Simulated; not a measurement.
Run report: BH$_{3}$O, molecular dynamics (part 1 of 5)

BH$_{3}$O, computed with RKS LDA/def2-TZVP.

It belongs to a series of runs on one base structure; here: dynamics from the highest image of the converged band. Figures and captions count atoms from 1; the log counts them from 0 in places.

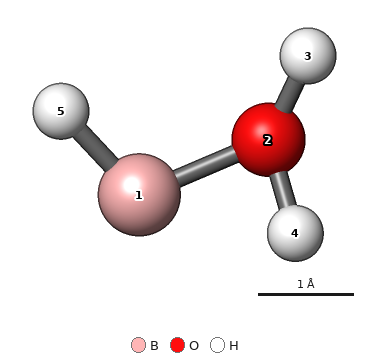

The structure as given in the input (ball-and-stick view, seen on its broad side; atoms are numbered from 1 in the order of the input).

**Results in brief**

```csv
quantity,value
outcome,finished
mean temperature over the second half,4163 K
trajectory,"200 steps, 100 fs"
ensemble,nve
temperature in the input,300.0 K
time step,0.5 fs
potential energy (last step),−2747.3369 eV
mean-field energy (last step),−2747.3369 eV
largest force (length of the vector) (last step),8.595 eV/Å
hardware,"2 threads of Arm Neoverse V2, 24 GiB of memory available, shared host"
wall time,61 s (CPU time 1.9 min)
peak memory,0.095 GiB
```

So short a trajectory is not equilibrated.

**Input file**
```yaml
crystal:
  periodic: [false, false, false]
  atoms:
    - { symbol: B, position_ang: [0.058976, 0.076785, -0.431411] }
    - { symbol: O, position_ang: [0.610221, 0.088229, 0.942592] }
    - { symbol: H, position_ang: [0.27328, -0.265284, 1.847162] }
    - { symbol: H, position_ang: [1.50452, -0.080831, 0.438845] }
    - { symbol: H, position_ang: [-1.149499, -0.100298, -0.400588] }
basis:
  gaussian: { orbitals: def2-TZVP }
hamiltonian:
  xc: lda
md:
  timestep: 0.5
  n_steps: 200
  ensemble: nve
  temperature: 300.0
  initial_velocities: maxwell_boltzmann
  seed: 10194
```

Command:
```bash
dft run input.yaml --threads 2 --pin off --max-ram 3072MiB --backend cpu --events-out ev --progress --plain --runs-dir out
```

**The program's output**
```
Engine: dft, aarch64-unknown-linux-gnu
Functional definition: SPW92
  exchange = slater_x
  correlation = pw_c
452 factors; their error is unknown
mean field evaluation 1: about -2741.1642 eV, gradient 4.9e1 eV
mean field evaluation 2: about -2728.6288 eV, gradient 8.6e1 eV
mean field evaluation 4: about -2745.6609 eV, gradient 1.2e1 eV
mean field evaluation 8: about -2746.1157 eV, gradient 1.1e-1 eV
mean field evaluation 16: about -2746.1081 eV, gradient 8.4e-5 eV
mean field -2746.10806922 eV, -100.9176101650 hartree, gradient 1.2e-5 eV, S^2 0.000000; 0 other end points of the search recorded, 0 dependent functions left out
the calculation of the forces begins
reference -2746.10810074 eV, -100.9176113232 hartree; 8, 8 occupied and 72, 72 virtual orbitals, 452 factors
md step     0: t =     0.00 fs  T =   300.0 K  F+E_penalty+E_count = -2746.10806922 eV  E_kin = 0.116334 eV  conserved = -2745.99173522 eV  (27 SCF iters)
these checks for a lower state are left out or cut short: starts, cluster_reference, orbital_swaps, neighbouring_geometries, increment
452 factors; their error is unknown
mean field -2746.10676744 eV, -100.9175623256 hartree, gradient 1.2e-5 eV, S^2 0.000000; 0 other end points of the search recorded, 0 dependent functions left out
the calculation of the forces begins
reference -2746.10679898 eV, -100.9175634844 hartree; 8, 8 occupied and 72, 72 virtual orbitals, 452 factors
md step     1: t =     0.50 fs  T =   296.7 K  F+E_penalty+E_count = -2746.10676744 eV  E_kin = 0.115037 eV  conserved = -2745.99173021 eV  (31 SCF iters)
[... from here on the SCF iterations and repeated set-up lines of each step are left out, up to the last step ...]
md step     2: t =     1.00 fs  T =   287.7 K  F+E_penalty+E_count = -2746.10326672 eV  E_kin = 0.111568 eV  conserved = -2745.99169910 eV  (31 SCF iters)
md step     3: t =     1.50 fs  T =   274.5 K  F+E_penalty+E_count = -2746.09808994 eV  E_kin = 0.106440 eV  conserved = -2745.99164948 eV  (31 SCF iters)
md step     4: t =     2.00 fs  T =   259.1 K  F+E_penalty+E_count = -2746.09204955 eV  E_kin = 0.100457 eV  conserved = -2745.99159271 eV  (32 SCF iters)
md step     5: t =     2.50 fs  T =   243.8 K  F+E_penalty+E_count = -2746.08606792 eV  E_kin = 0.094527 eV  conserved = -2745.99154115 eV  (30 SCF iters)
md step     6: t =     3.00 fs  T =   230.7 K  F+E_penalty+E_count = -2746.08098156 eV  E_kin = 0.089476 eV  conserved = -2745.99150554 eV  (30 SCF iters)
md step     7: t =     3.50 fs  T =   221.5 K  F+E_penalty+E_count = -2746.07737069 eV  E_kin = 0.085878 eV  conserved = -2745.99149309 eV  (31 SCF iters)
md step     8: t =     4.00 fs  T =   216.5 K  F+E_penalty+E_count = -2746.07544625 eV  E_kin = 0.083940 eV  conserved = -2745.99150617 eV  (32 SCF iters)
md step     9: t =     4.50 fs  T =   215.3 K  F+E_penalty+E_count = -2746.07501616 eV  E_kin = 0.083475 eV  conserved = -2745.99154140 eV  (32 SCF iters)
md step    10: t =     5.00 fs  T =   216.5 K  F+E_penalty+E_count = -2746.07554476 eV  E_kin = 0.083956 eV  conserved = -2745.99158915 eV  (31 SCF iters)
md step    11: t =     5.50 fs  T =   218.4 K  F+E_penalty+E_count = -2746.07631151 eV  E_kin = 0.084678 eV  conserved = -2745.99163399 eV  (31 SCF iters)
md step    12: t =     6.00 fs  T =   219.2 K  F+E_penalty+E_count = -2746.07665591 eV  E_kin = 0.084998 eV  conserved = -2745.99165781 eV  (32 SCF iters)
md step    13: t =     6.50 fs  T =   218.2 K  F+E_penalty+E_count = -2746.07625547 eV  E_kin = 0.084609 eV  conserved = -2745.99164657 eV  (31 SCF iters)
md step    14: t =     7.00 fs  T =   215.9 K  F+E_penalty+E_count = -2746.07533053 eV  E_kin = 0.083731 eV  conserved = -2745.99159944 eV  (32 SCF iters)
md step    15: t =     7.50 fs  T =   214.3 K  F+E_penalty+E_count = -2746.07464295 eV  E_kin = 0.083109 eV  conserved = -2745.99153422 eV  (32 SCF iters)
md step    16: t =     8.00 fs  T =   215.9 K  F+E_penalty+E_count = -2746.07521470 eV  E_kin = 0.083732 eV  conserved = -2745.99148270 eV  (32 SCF iters)
md step    17: t =     8.50 fs  T =   222.7 K  F+E_penalty+E_count = -2746.07784794 eV  E_kin = 0.086374 eV  conserved = -2745.99147391 eV  (51 SCF iters)
md step    18: t =     9.00 fs  T =   235.1 K  F+E_penalty+E_count = -2746.08269782 eV  E_kin = 0.091183 eV  conserved = -2745.99151518 eV  (32 SCF iters)
md step    19: t =     9.50 fs  T =   251.7 K  F+E_penalty+E_count = -2746.08917276 eV  E_kin = 0.097587 eV  conserved = -2745.99158605 eV  (32 SCF iters)
md step    20: t =    10.00 fs  T =   269.7 K  F+E_penalty+E_count = -2746.09624787 eV  E_kin = 0.104597 eV  conserved = -2745.99165070 eV  (31 SCF iters)
md step    21: t =    10.50 fs  T =   287.1 K  F+E_penalty+E_count = -2746.10300543 eV  E_kin = 0.111326 eV  conserved = -2745.99167952 eV  (31 SCF iters)
md step    22: t =    11.00 fs  T =   302.8 K  F+E_penalty+E_count = -2746.10908243 eV  E_kin = 0.117418 eV  conserved = -2745.99166426 eV  (31 SCF iters)
md step    23: t =    11.50 fs  T =   317.6 K  F+E_penalty+E_count = -2746.11479685 eV  E_kin = 0.123178 eV  conserved = -2745.99161865 eV  (31 SCF iters)
md step    24: t =    12.00 fs  T =   333.6 K  F+E_penalty+E_count = -2746.12093446 eV  E_kin = 0.129366 eV  conserved = -2745.99156877 eV  (31 SCF iters)
md step    25: t =    12.50 fs  T =   352.8 K  F+E_penalty+E_count = -2746.12833891 eV  E_kin = 0.136798 eV  conserved = -2745.99154083 eV  (31 SCF iters)
md step    26: t =    13.00 fs  T =   376.4 K  F+E_penalty+E_count = -2746.13749415 eV  E_kin = 0.145942 eV  conserved = -2745.99155212 eV  (30 SCF iters)
md step    27: t =    13.50 fs  T =   403.9 K  F+E_penalty+E_count = -2746.14824682 eV  E_kin = 0.156641 eV  conserved = -2745.99160593 eV  (30 SCF iters)
md step    28: t =    14.00 fs  T =   433.4 K  F+E_penalty+E_count = -2746.15975250 eV  E_kin = 0.168062 eV  conserved = -2745.99169025 eV  (30 SCF iters)
md step    29: t =    14.50 fs  T =   461.3 K  F+E_penalty+E_count = -2746.17067100 eV  E_kin = 0.178892 eV  conserved = -2745.99177922 eV  (32 SCF iters)
md step    30: t =    15.00 fs  T =   484.1 K  F+E_penalty+E_count = -2746.17958058 eV  E_kin = 0.187741 eV  conserved = -2745.99183953 eV  (32 SCF iters)
md step    31: t =    15.50 fs  T =   499.4 K  F+E_penalty+E_count = -2746.18550496 eV  E_kin = 0.193663 eV  conserved = -2745.99184240 eV  (31 SCF iters)
md step    32: t =    16.00 fs  T =   506.9 K  F+E_penalty+E_count = -2746.18835874 eV  E_kin = 0.196579 eV  conserved = -2745.99177945 eV  (32 SCF iters)
md step    33: t =    16.50 fs  T =   509.0 K  F+E_penalty+E_count = -2746.18906929 eV  E_kin = 0.197395 eV  conserved = -2745.99167384 eV  (31 SCF iters)
md step    34: t =    17.00 fs  T =   509.7 K  F+E_penalty+E_count = -2746.18921681 eV  E_kin = 0.197642 eV  conserved = -2745.99157465 eV  (31 SCF iters)
md step    35: t =    17.50 fs  T =   512.6 K  F+E_penalty+E_count = -2746.19028922 eV  E_kin = 0.198758 eV  conserved = -2745.99153133 eV  (31 SCF iters)
md step    36: t =    18.00 fs  T =   519.3 K  F+E_penalty+E_count = -2746.19293692 eV  E_kin = 0.201374 eV  conserved = -2745.99156313 eV  (31 SCF iters)
md step    37: t =    18.50 fs  T =   528.7 K  F+E_penalty+E_count = -2746.19667965 eV  E_kin = 0.205032 eV  conserved = -2745.99164741 eV  (31 SCF iters)
md step    38: t =    19.00 fs  T =   537.7 K  F+E_penalty+E_count = -2746.20023858 eV  E_kin = 0.208502 eV  conserved = -2745.99173663 eV  (31 SCF iters)
md step    39: t =    19.50 fs  T =   542.7 K  F+E_penalty+E_count = -2746.20224811 eV  E_kin = 0.210459 eV  conserved = -2745.99178894 eV  (31 SCF iters)
md step    40: t =    20.00 fs  T =   541.8 K  F+E_penalty+E_count = -2746.20189678 eV  E_kin = 0.210108 eV  conserved = -2745.99178862 eV  (31 SCF iters)
md step    41: t =    20.50 fs  T =   534.9 K  F+E_penalty+E_count = -2746.19918118 eV  E_kin = 0.207434 eV  conserved = -2745.99174708 eV  (31 SCF iters)
md step    42: t =    21.00 fs  T =   523.6 K  F+E_penalty+E_count = -2746.19474338 eV  E_kin = 0.203053 eV  conserved = -2745.99169044 eV  (30 SCF iters)
md step    43: t =    21.50 fs  T =   510.1 K  F+E_penalty+E_count = -2746.18946986 eV  E_kin = 0.197824 eV  conserved = -2745.99164541 eV  (30 SCF iters)
md step    44: t =    22.00 fs  T =   496.3 K  F+E_penalty+E_count = -2746.18407055 eV  E_kin = 0.192441 eV  conserved = -2745.99162961 eV  (30 SCF iters)
md step    45: t =    22.50 fs  T =   482.6 K  F+E_penalty+E_count = -2746.17879580 eV  E_kin = 0.187148 eV  conserved = -2745.99164735 eV  (30 SCF iters)
md step    46: t =    23.00 fs  T =   468.5 K  F+E_penalty+E_count = -2746.17336701 eV  E_kin = 0.181678 eV  conserved = -2745.99168884 eV  (30 SCF iters)
md step    47: t =    23.50 fs  T =   452.3 K  F+E_penalty+E_count = -2746.16713380 eV  E_kin = 0.175401 eV  conserved = -2745.99173267 eV  (31 SCF iters)
md step    48: t =    24.00 fs  T =   432.4 K  F+E_penalty+E_count = -2746.15941533 eV  E_kin = 0.167663 eV  conserved = -2745.99175223 eV  (31 SCF iters)
md step    49: t =    24.50 fs  T =   407.9 K  F+E_penalty+E_count = -2746.14991715 eV  E_kin = 0.158190 eV  conserved = -2745.99172696 eV  (31 SCF iters)
md step    50: t =    25.00 fs  T =   380.1 K  F+E_penalty+E_count = -2746.13904265 eV  E_kin = 0.147387 eV  conserved = -2745.99165551 eV  (30 SCF iters)
md step    51: t =    25.50 fs  T =   351.6 K  F+E_penalty+E_count = -2746.12789535 eV  E_kin = 0.136331 eV  conserved = -2745.99156392 eV  (48 SCF iters)
md step    52: t =    26.00 fs  T =   325.9 K  F+E_penalty+E_count = -2746.11786951 eV  E_kin = 0.126373 eV  conserved = -2745.99149627 eV  (30 SCF iters)
md step    53: t =    26.50 fs  T =   305.6 K  F+E_penalty+E_count = -2746.10997678 eV  E_kin = 0.118488 eV  conserved = -2745.99148927 eV  (30 SCF iters)
md step    54: t =    27.00 fs  T =   290.8 K  F+E_penalty+E_count = -2746.10429617 eV  E_kin = 0.112750 eV  conserved = -2745.99154586 eV  (31 SCF iters)
md step    55: t =    27.50 fs  T =   279.3 K  F+E_penalty+E_count = -2746.09993469 eV  E_kin = 0.108304 eV  conserved = -2745.99163047 eV  (31 SCF iters)
md step    56: t =    28.00 fs  T =   267.9 K  F+E_penalty+E_count = -2746.09556537 eV  E_kin = 0.103874 eV  conserved = -2745.99169185 eV  (30 SCF iters)
md step    57: t =    28.50 fs  T =   254.0 K  F+E_penalty+E_count = -2746.09020563 eV  E_kin = 0.098510 eV  conserved = -2745.99169551 eV  (30 SCF iters)
md step    58: t =    29.00 fs  T =   237.5 K  F+E_penalty+E_count = -2746.08375246 eV  E_kin = 0.092111 eV  conserved = -2745.99164176 eV  (30 SCF iters)
md step    59: t =    29.50 fs  T =   220.3 K  F+E_penalty+E_count = -2746.07699602 eV  E_kin = 0.085436 eV  conserved = -2745.99156026 eV  (30 SCF iters)
md step    60: t =    30.00 fs  T =   205.5 K  F+E_penalty+E_count = -2746.07118023 eV  E_kin = 0.079690 eV  conserved = -2745.99148979 eV  (30 SCF iters)
md step    61: t =    30.50 fs  T =   195.9 K  F+E_penalty+E_count = -2746.06740799 eV  E_kin = 0.075949 eV  conserved = -2745.99145856 eV  (31 SCF iters)
md step    62: t =    31.00 fs  T =   192.7 K  F+E_penalty+E_count = -2746.06619342 eV  E_kin = 0.074719 eV  conserved = -2745.99147487 eV  (31 SCF iters)
md step    63: t =    31.50 fs  T =   195.4 K  F+E_penalty+E_count = -2746.06731569 eV  E_kin = 0.075787 eV  conserved = -2745.99152853 eV  (31 SCF iters)
md step    64: t =    32.00 fs  T =   202.1 K  F+E_penalty+E_count = -2746.06996464 eV  E_kin = 0.078367 eV  conserved = -2745.99159791 eV  (31 SCF iters)
md step    65: t =    32.50 fs  T =   210.0 K  F+E_penalty+E_count = -2746.07307610 eV  E_kin = 0.081419 eV  conserved = -2745.99165735 eV  (31 SCF iters)
md step    66: t =    33.00 fs  T =   216.8 K  F+E_penalty+E_count = -2746.07573836 eV  E_kin = 0.084055 eV  conserved = -2745.99168384 eV  (32 SCF iters)
md step    67: t =    33.50 fs  T =   221.5 K  F+E_penalty+E_count = -2746.07755409 eV  E_kin = 0.085889 eV  conserved = -2745.99166487 eV  (32 SCF iters)
md step    68: t =    34.00 fs  T =   224.9 K  F+E_penalty+E_count = -2746.07882965 eV  E_kin = 0.087223 eV  conserved = -2745.99160662 eV  (32 SCF iters)
md step    69: t =    34.50 fs  T =   229.3 K  F+E_penalty+E_count = -2746.08046657 eV  E_kin = 0.088929 eV  conserved = -2745.99153736 eV  (32 SCF iters)
md step    70: t =    35.00 fs  T =   237.3 K  F+E_penalty+E_count = -2746.08351847 eV  E_kin = 0.092021 eV  conserved = -2745.99149773 eV  (32 SCF iters)
md step    71: t =    35.50 fs  T =   250.3 K  F+E_penalty+E_count = -2746.08857126 eV  E_kin = 0.097053 eV  conserved = -2745.99151857 eV  (30 SCF iters)
md step    72: t =    36.00 fs  T =   267.4 K  F+E_penalty+E_count = -2746.09528259 eV  E_kin = 0.103683 eV  conserved = -2745.99159964 eV  (32 SCF iters)
md step    73: t =    36.50 fs  T =   285.4 K  F+E_penalty+E_count = -2746.10239457 eV  E_kin = 0.110688 eV  conserved = -2745.99170644 eV  (32 SCF iters)
md step    74: t =    37.00 fs  T =   300.4 K  F+E_penalty+E_count = -2746.10826147 eV  E_kin = 0.116472 eV  conserved = -2745.99178945 eV  (31 SCF iters)
md step    75: t =    37.50 fs  T =   308.9 K  F+E_penalty+E_count = -2746.11160605 eV  E_kin = 0.119795 eV  conserved = -2745.99181141 eV  (31 SCF iters)
md step    76: t =    38.00 fs  T =   310.3 K  F+E_penalty+E_count = -2746.11209374 eV  E_kin = 0.120329 eV  conserved = -2745.99176468 eV  (30 SCF iters)
md step    77: t =    38.50 fs  T =   306.3 K  F+E_penalty+E_count = -2746.11045725 eV  E_kin = 0.118786 eV  conserved = -2745.99167102 eV  (30 SCF iters)
md step    78: t =    39.00 fs  T =   300.7 K  F+E_penalty+E_count = -2746.10816479 eV  E_kin = 0.116596 eV  conserved = -2745.99156878 eV  (30 SCF iters)
md step    79: t =    39.50 fs  T =   297.4 K  F+E_penalty+E_count = -2746.10682272 eV  E_kin = 0.115326 eV  conserved = -2745.99149648 eV  (31 SCF iters)
md step    80: t =    40.00 fs  T =   299.4 K  F+E_penalty+E_count = -2746.10756906 eV  E_kin = 0.116090 eV  conserved = -2745.99147919 eV  (30 SCF iters)
md step    81: t =    40.50 fs  T =   307.3 K  F+E_penalty+E_count = -2746.11067494 eV  E_kin = 0.119154 eV  conserved = -2745.99152107 eV  (31 SCF iters)
md step    82: t =    41.00 fs  T =   319.4 K  F+E_penalty+E_count = -2746.11547474 eV  E_kin = 0.123870 eV  conserved = -2745.99160496 eV  (30 SCF iters)
md step    83: t =    41.50 fs  T =   332.5 K  F+E_penalty+E_count = -2746.12063363 eV  E_kin = 0.128935 eV  conserved = -2745.99169848 eV  (49 SCF iters)
md step    84: t =    42.00 fs  T =   342.7 K  F+E_penalty+E_count = -2746.12465594 eV  E_kin = 0.132891 eV  conserved = -2745.99176513 eV  (30 SCF iters)
md step    85: t =    42.50 fs  T =   347.3 K  F+E_penalty+E_count = -2746.12645668 eV  E_kin = 0.134678 eV  conserved = -2745.99177832 eV  (29 SCF iters)
md step    86: t =    43.00 fs  T =   345.7 K  F+E_penalty+E_count = -2746.12577715 eV  E_kin = 0.134044 eV  conserved = -2745.99173350 eV  (29 SCF iters)
md step    87: t =    43.50 fs  T =   339.4 K  F+E_penalty+E_count = -2746.12325579 eV  E_kin = 0.131603 eV  conserved = -2745.99165268 eV  (30 SCF iters)
md step    88: t =    44.00 fs  T =   331.4 K  F+E_penalty+E_count = -2746.12009422 eV  E_kin = 0.128519 eV  conserved = -2745.99157487 eV  (29 SCF iters)
md step    89: t =    44.50 fs  T =   324.8 K  F+E_penalty+E_count = -2746.11746682 eV  E_kin = 0.125932 eV  conserved = -2745.99153515 eV  (30 SCF iters)
md step    90: t =    45.00 fs  T =   320.9 K  F+E_penalty+E_count = -2746.11598779 eV  E_kin = 0.124443 eV  conserved = -2745.99154506 eV  (30 SCF iters)
md step    91: t =    45.50 fs  T =   319.6 K  F+E_penalty+E_count = -2746.11552741 eV  E_kin = 0.123939 eV  conserved = -2745.99158831 eV  (30 SCF iters)
md step    92: t =    46.00 fs  T =   319.3 K  F+E_penalty+E_count = -2746.11544239 eV  E_kin = 0.123808 eV  conserved = -2745.99163456 eV  (31 SCF iters)
md step    93: t =    46.50 fs  T =   318.1 K  F+E_penalty+E_count = -2746.11502372 eV  E_kin = 0.123365 eV  conserved = -2745.99165896 eV  (30 SCF iters)
md step    94: t =    47.00 fs  T =   315.2 K  F+E_penalty+E_count = -2746.11387436 eV  E_kin = 0.122221 eV  conserved = -2745.99165355 eV  (30 SCF iters)
md step    95: t =    47.50 fs  T =   310.5 K  F+E_penalty+E_count = -2746.11204087 eV  E_kin = 0.120415 eV  conserved = -2745.99162616 eV  (29 SCF iters)
md step    96: t =    48.00 fs  T =   305.1 K  F+E_penalty+E_count = -2746.10990531 eV  E_kin = 0.118313 eV  conserved = -2745.99159201 eV  (30 SCF iters)
md step    97: t =    48.50 fs  T =   300.2 K  F+E_penalty+E_count = -2746.10795821 eV  E_kin = 0.116393 eV  conserved = -2745.99156518 eV  (30 SCF iters)
md step    98: t =    49.00 fs  T =   296.6 K  F+E_penalty+E_count = -2746.10658075 eV  E_kin = 0.115027 eV  conserved = -2745.99155407 eV  (29 SCF iters)
md step    99: t =    49.50 fs  T =   294.9 K  F+E_penalty+E_count = -2746.10591041 eV  E_kin = 0.114350 eV  conserved = -2745.99156067 eV  (29 SCF iters)
md step   100: t =    50.00 fs  T =   294.6 K  F+E_penalty+E_count = -2746.10580667 eV  E_kin = 0.114225 eV  conserved = -2745.99158174 eV  (30 SCF iters)
md step   101: t =    50.50 fs  T =   294.7 K  F+E_penalty+E_count = -2746.10590114 eV  E_kin = 0.114291 eV  conserved = -2745.99161027 eV  (29 SCF iters)
md step   102: t =    51.00 fs  T =   294.2 K  F+E_penalty+E_count = -2746.10570954 eV  E_kin = 0.114072 eV  conserved = -2745.99163730 eV  (29 SCF iters)
md step   103: t =    51.50 fs  T =   291.7 K  F+E_penalty+E_count = -2746.10477896 eV  E_kin = 0.113126 eV  conserved = -2745.99165309 eV  (29 SCF iters)
md step   104: t =    52.00 fs  T =   286.7 K  F+E_penalty+E_count = -2746.10284121 eV  E_kin = 0.111191 eV  conserved = -2745.99165042 eV  (30 SCF iters)
md step   105: t =    52.50 fs  T =   279.3 K  F+E_penalty+E_count = -2746.09992446 eV  E_kin = 0.108297 eV  conserved = -2745.99162770 eV  (30 SCF iters)
md step   106: t =    53.00 fs  T =   270.2 K  F+E_penalty+E_count = -2746.09637447 eV  E_kin = 0.104783 eV  conserved = -2745.99159103 eV  (30 SCF iters)
md step   107: t =    53.50 fs  T =   261.0 K  F+E_penalty+E_count = -2746.09275745 eV  E_kin = 0.101205 eV  conserved = -2745.99155274 eV  (30 SCF iters)
md step   108: t =    54.00 fs  T =   253.1 K  F+E_penalty+E_count = -2746.08966797 eV  E_kin = 0.098142 eV  conserved = -2745.99152642 eV  (30 SCF iters)
md step   109: t =    54.50 fs  T =   247.6 K  F+E_penalty+E_count = -2746.08751834 eV  E_kin = 0.095998 eV  conserved = -2745.99152060 eV  (29 SCF iters)
md step   110: t =    55.00 fs  T =   244.6 K  F+E_penalty+E_count = -2746.08640425 eV  E_kin = 0.094869 eV  conserved = -2745.99153481 eV  (29 SCF iters)
md step   111: t =    55.50 fs  T =   243.8 K  F+E_penalty+E_count = -2746.08610700 eV  E_kin = 0.094547 eV  conserved = -2745.99156020 eV  (30 SCF iters)
md step   112: t =    56.00 fs  T =   244.1 K  F+E_penalty+E_count = -2746.08622342 eV  E_kin = 0.094639 eV  conserved = -2745.99158421 eV  (29 SCF iters)
```
